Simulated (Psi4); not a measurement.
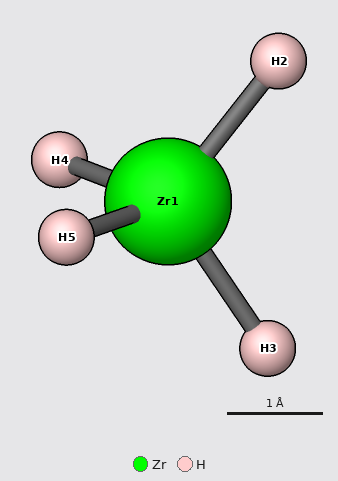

The structure (ball-and-stick view, seen at a tilt; atoms are numbered from 1 in the order of the input). Sticks mark near contacts.

# ZrH4: single-point calculation (part 1 of 2)

ZrH4, SMILES [H][Zr]([H])([H])[H], computed with OMP3/3-21G, UHF (Psi4 1.11).

The geometry comes from this level: GFN2-xTB.

**Log**
```
=> Loading Basis Set <=

    Name: 3-21G
    Role: ORBITAL
    Keyword: BASIS

         ---------------------------------------------------------
                                   SCF
                              UHF Reference
                        1 Threads,   1525 MiB Core
         ---------------------------------------------------------

  ==> Geometry <==

    Molecular point group: c1
    Full point group: C1

    Geometry (in Bohr), charge = 0, multiplicity = 1:

       Center              X                  Y                   Z               Mass
    ------------   -----------------  -----------------  -----------------  -----------------
         ZR           0.001285010000     0.007388830000     0.001530680000    89.904697700000
         H            0.020144480000    -0.036074870000     3.625817520000     1.007825032230
         H            3.410067480000     0.017687840000    -1.230155020000     1.007825032230
         H           -1.731064720000     2.963336230000    -1.176524590000     1.007825032230
         H           -1.700432260000    -2.952338020000    -1.220668590000     1.007825032230

  Running in c1 symmetry.

  Rotational constants: A =      1.70731  B =      1.70574  C =      1.70145 [cm^-1]
  Rotational constants: A =  51183.86241  B =  51136.84280  C =  51008.26951 [MHz]
  Nuclear repulsion =   45.156583283526835

  Charge       = 0
  Multiplicity = 1
  Electrons    = 44
  Nalpha       = 22
  Nbeta        = 22

  ==> Algorithm <==

  SCF Algorithm Type is PK.
  DIIS enabled.
  MOM disabled.
  Fractional occupation disabled.
  Guess Type is SAD.
  Energy threshold   = 1.00e-08
  Density threshold  = 1.00e-08
  Integral threshold = 1.00e-12

  ==> Primary Basis <==

  Basis Set: 3-21G
    Blend: 3-21G
    Number of shells: 22
    Number of basis functions: 47
    Number of Cartesian functions: 47
    Spherical Harmonics?: false
    Max angular momentum: 2

  ==> Integral Setup <==

  Using in-core PK algorithm.
   Calculation information:
      Number of atoms:                   5
      Number of AO shells:              22
      Number of primitives:             45
      Number of atomic orbitals:        47
      Number of basis functions:        47

      Integral cutoff                 1.00e-12
      Number of threads:                 1

  Performing in-core PK
  Using 1273512 doubles for integral storage.
  We computed 32056 shell quartets total.
  Whereas there are 32131 unique shell quartets.

  ==> DiskJK: Disk-Based J/K Matrices <==

    J tasked:                  Yes
    K tasked:                  Yes
    wK tasked:                  No
    Memory [MiB]:             1144
    Schwarz Cutoff:          1E-12

  Minimum eigenvalue in the overlap matrix is 1.6080769912E-03.
  Reciprocal condition number of the overlap matrix is 3.1463468644E-04.
    Using symmetric orthogonalization.

  ==> Pre-Iterations <==

  SCF Guess: Superposition of Atomic Densities via on-the-fly atomic UHF (no occupation information).

   -------------------------
    Irrep   Nso     Nmo
   -------------------------
     A         47      47
   -------------------------
    Total      47      47
   -------------------------

  ==> Iterations <==

                        Total Energy        Delta E     RMS |[F,P]|

   @UHF iter SAD: -3522.32582683147712   -3.52233e+03   0.00000e+00
   @UHF iter   1: -3524.36315128391607   -2.03732e+00   4.47502e-03 DIIS/ADIIS
   @UHF iter   2: -3524.38785586146469   -2.47046e-02   1.28670e-03 DIIS/ADIIS
   @UHF iter   3: -3524.38991156388010   -2.05570e-03   3.00820e-04 DIIS/ADIIS
   @UHF iter   4: -3524.39005268780693   -1.41124e-04   7.62055e-05 DIIS
   @UHF iter   5: -3524.39006365697560   -1.09692e-05   6.25611e-06 DIIS
   @UHF iter   6: -3524.39006378065551   -1.23680e-07   1.08856e-06 DIIS
   @UHF iter   7: -3524.39006378731938   -6.66387e-09   2.03852e-07 DIIS
   @UHF iter   8: -3524.39006378750037   -1.80989e-10   4.18904e-08 DIIS
   @UHF iter   9: -3524.39006378752538   -2.50111e-11   1.63465e-08 DIIS
   @UHF iter  10: -3524.39006378752447    9.09495e-13   3.80419e-09 DIIS
  Energy and wave function converged.

  ==> Post-Iterations <==

   @Spin Contamination Metric:   2.131628207E-14
   @S^2 Expected:                0.000000000E+00
   @S^2 Observed:                2.131628207E-14
   @S   Expected:                0.000000000E+00
   @S   Observed:                0.000000000E+00

    Orbital Energies [Eh]
    ---------------------

    Alpha Occupied:

       1A   -647.103791     2A    -91.398680     3A    -83.305168
       4A    -83.305165     5A    -83.305164     6A    -16.319301
       7A    -13.085384     8A    -13.085355     9A    -13.085343
      10A     -7.794304    11A     -7.794267    12A     -7.794253
      13A     -7.790725    14A     -7.790725    15A     -2.533046
      16A     -1.549099    17A     -1.549065    18A     -1.549058
      19A     -0.444089    20A     -0.429306    21A     -0.429208
      22A     -0.429181

    Alpha Virtual:

      23A      0.019298    24A      0.019450    25A      0.019517
      26A      0.042892    27A      0.042897    28A      0.071409
      29A      0.107328    30A      0.107342    31A      0.107352
      32A      0.237756    33A      0.264321    34A      0.265058
      35A      0.265394    36A      0.428041    37A      0.858934
      38A      0.858937    39A      1.008182    40A      1.008488
      41A      1.008628    42A      1.328330    43A      1.328483
      44A      1.328862    45A      1.411839    46A      2.390586
      47A    101.244403

    Beta Occupied:

       1A   -647.103791     2A    -91.398680     3A    -83.305168
       4A    -83.305165     5A    -83.305164     6A    -16.319301
       7A    -13.085384     8A    -13.085355     9A    -13.085343
      10A     -7.794304    11A     -7.794267    12A     -7.794253
      13A     -7.790725    14A     -7.790725    15A     -2.533046
      16A     -1.549099    17A     -1.549065    18A     -1.549058
      19A     -0.444089    20A     -0.429306    21A     -0.429208
      22A     -0.429181

    Beta Virtual:

      23A      0.019298    24A      0.019450    25A      0.019517
      26A      0.042892    27A      0.042897    28A      0.071409
      29A      0.107328    30A      0.107342    31A      0.107352
      32A      0.237756    33A      0.264321    34A      0.265058
      35A      0.265394    36A      0.428041    37A      0.858934
      38A      0.858937    39A      1.008182    40A      1.008488
      41A      1.008628    42A      1.328330    43A      1.328483
      44A      1.328862    45A      1.411839    46A      2.390586
      47A    101.244403

    Final Occupation by Irrep:
              A
    DOCC [    22 ]
    SOCC [     0 ]
    NA   [    22 ]
    NB   [    22 ]

  @UHF Final Energy: -3524.39006378752447

   => Energetics <=

    Nuclear Repulsion Energy =             45.1565832835268353
    One-Electron Energy =               -4955.3539377344568493
    Two-Electron Energy =                1385.8072906634056380
    Total Energy =                      -3524.3900637875244684

  UHF NO Occupations:
  HONO-2 :   20  A 2.0000000
  HONO-1 :   21  A 2.0000000
  HONO-0 :   22  A 2.0000000
  LUNO+0 :   23  A 0.0000000
  LUNO+1 :   24  A 0.0000000
  LUNO+2 :   25  A 0.0000000
  LUNO+3 :   26  A 0.0000000

Computation Completed

Properties will be evaluated at   0.000000,   0.000000,   0.000000 [a0]

Properties computed using the SCF density matrix

 Multipole Moments:

 ------------------------------------------------------------------------------------
     Multipole            Electronic (a.u.)      Nuclear  (a.u.)        Total (a.u.)
 ------------------------------------------------------------------------------------

 L = 1.  Multiply by 2.5417464519 to convert [e a0] to [Debye]
 Dipole X            :         -0.0477110            0.0501154            0.0024044
 Dipole Y            :         -0.2737405            0.2881644            0.0144239
 Dipole Z            :         -0.0568844            0.0596965            0.0028122
 Magnitude           :                                                    0.0148908

 ------------------------------------------------------------------------------------

	total time  =          0 seconds =       0.00 minutes
 MINTS: Wrapper to libmints.

   Calculation information:
      Number of threads:                 1
      Number of atoms:                   5
      Number of AO shells:              22
      Number of SO shells:              22
      Number of primitives:             45
      Number of atomic orbitals:        47
      Number of basis functions:        47

      Number of irreps:                  1
      Integral cutoff                 1.00e-12
      Number of functions per irrep: [  47 ]

 OEINTS: Overlap, kinetic, potential, dipole, and quadrupole integrals
         stored in file 35.

      Computing two-electron integrals...done
      Computed 372956 non-zero two-electron integrals.
        Stored in file 33.

  Module OCC Options:
  ----------------------------------------------------------------------------
  ACTIVE                        => (empty)
  BASIS_RELATIVISTIC            => (empty)
  BENCH                         => (empty)
  CACHELEVEL                    => (empty)
  CCL_ENERGY                    => (empty)
  CC_MAXITER                    => (empty)
  CC_TYPE                       => (empty)
  CEPA_OS_SCALE                 => (empty)
  CEPA_SOS_SCALE                => (empty)
  CEPA_SS_SCALE                 => (empty)
  CEPA_TYPE                     => (empty)
  CI_TYPE                       => (empty)
  CUBEPROP_BASIS_FUNCTIONS      => (empty)
  CUBEPROP_FILEPATH             => (empty)
  CUBEPROP_ISOCONTOUR_THRESHOLD => (empty)
  CUBEPROP_ORBITALS             => (empty)
  CUBEPROP_TASKS                => (empty)
  CUBIC_BASIS_TOLERANCE         => (empty)
  CUBIC_BLOCK_MAX_POINTS        => (empty)
  CUBIC_GRID_OVERAGE            => (empty)
  CUBIC_GRID_SPACING            => (empty)
  CUTOFF                        => (empty)
  DDX                           => (empty)
  DEBUG                         => (empty)
  DERTYPE                       => (empty)
  DF_BASIS_CC                   => (empty)
  DIE_IF_NOT_CONVERGED          => (empty)
  DIIS_MAX_VECS                 => (empty)
  DIIS_MIN_VECS                 => (empty)
  DKH_ORDER                     => (empty)
  DOCC                          => (empty)
  DO_DIIS                       => (empty)
  DO_LEVEL_SHIFT                => (empty)
  DO_SCS                        => (empty)
  DO_SOS                        => (empty)
  E3_SCALE                      => (empty)
  EA_POLES                      => (empty)
  EKT_EA                        => (empty)
  EKT_IP                        => (empty)
  EP_EA_POLES                   => (empty)
  EP_IP_POLES                   => (empty)
  EP_MAXITER                    => (empty)
  EXTERNAL_POTENTIAL_SYMMETRY   => (empty)
  E_CONVERGENCE                 => 1e-06           !
  FREEZE_CORE                   => (empty)
  FREEZE_CORE_POLICY            => (empty)
  FROZEN_DOCC                   => (empty)
  FROZEN_UOCC                   => (empty)
  INTEGRAL_PACKAGE              => (empty)
  IP_POLES                      => (empty)
  LEVEL_SHIFT                   => (empty)
  LITERAL_CFOUR                 => (empty)
  LS_THC_BASIS_TOLERANCE        => (empty)
  LS_THC_DF                     => (empty)
  LS_THC_PRUNING_SCHEME         => (empty)
  LS_THC_RADIAL_POINTS          => (empty)
  LS_THC_SPHERICAL_POINTS       => (empty)
  LS_THC_S_EPSILON              => (empty)
  LS_THC_WEIGHTS_TOLERANCE      => (empty)
  MAT_NUM_COLUMN_PRINT          => (empty)
  MAX_MOGRAD_CONVERGENCE        => (empty)
  MAX_RADIAL_MOMENT             => (empty)
  MBIS_D_CONVERGENCE            => (empty)
  MBIS_MAXITER                  => (empty)
  MBIS_PRUNING_SCHEME           => (empty)
  MBIS_RADIAL_POINTS            => (empty)
  MBIS_SPHERICAL_POINTS         => (empty)
  MOGRAD_DAMPING                => (empty)
  MOLDEN_WITH_VIRTUAL           => (empty)
  MO_MAXITER                    => (empty)
  MO_READ                       => (empty)
  MO_STEP_MAX                   => (empty)
  MO_WRITE                      => (empty)
  MP2_OS_SCALE                  => (empty)
  MP2_SOS_SCALE                 => (empty)
  MP2_SOS_SCALE2                => (empty)
  MP2_SS_SCALE                  => (empty)
  MP2_TYPE                      => (empty)
  MP_TYPE                       => CONV            !
  NAT_ORBS                      => (empty)
  NUM_FROZEN_DOCC               => (empty)
  NUM_FROZEN_UOCC               => (empty)
  NUM_GPUS                      => (empty)
  OCC_ORBS_PRINT                => (empty)
  OEPROP                        => (empty)
  OPT_METHOD                    => (empty)
  ORBITAL_OPTIMIZER_PACKAGE     => (empty)
  ORB_OPT                       => TRUE            !
  ORB_RESP_SOLVER               => (empty)
  ORTH_TYPE                     => (empty)
  OS_SCALE                      => (empty)
  PARENT_SYMMETRY               => (empty)
  PCG_BETA_TYPE                 => (empty)
  PCG_CONVERGENCE               => (empty)
  PCG_MAXITER                   => (empty)
  PCM                           => (empty)
  PE                            => (empty)
  PRINT                         => (empty)
  PRINT_NOONS                   => (empty)
  PROPERTIES                    => (empty)
  PROPERTIES_ORIGIN             => (empty)
  PUREAM                        => (empty)
  QC_MODULE                     => (empty)
  RAS1                          => (empty)
  RAS2                          => (empty)
  RAS3                          => (empty)
  RAS4                          => (empty)
  RELATIVISTIC                  => (empty)
  RELAXED                       => (empty)
  REMP_A                        => (empty)
  RESTRICTED_DOCC               => (empty)
  RESTRICTED_UOCC               => (empty)
  RMS_MOGRAD_CONVERGENCE        => (empty)
```

The Psi4 run behind this (5 atoms in its input) needed 13 s (wall time) on one thread of AMD EPYC 9R45 (Zen 5). The host was shared with other jobs.
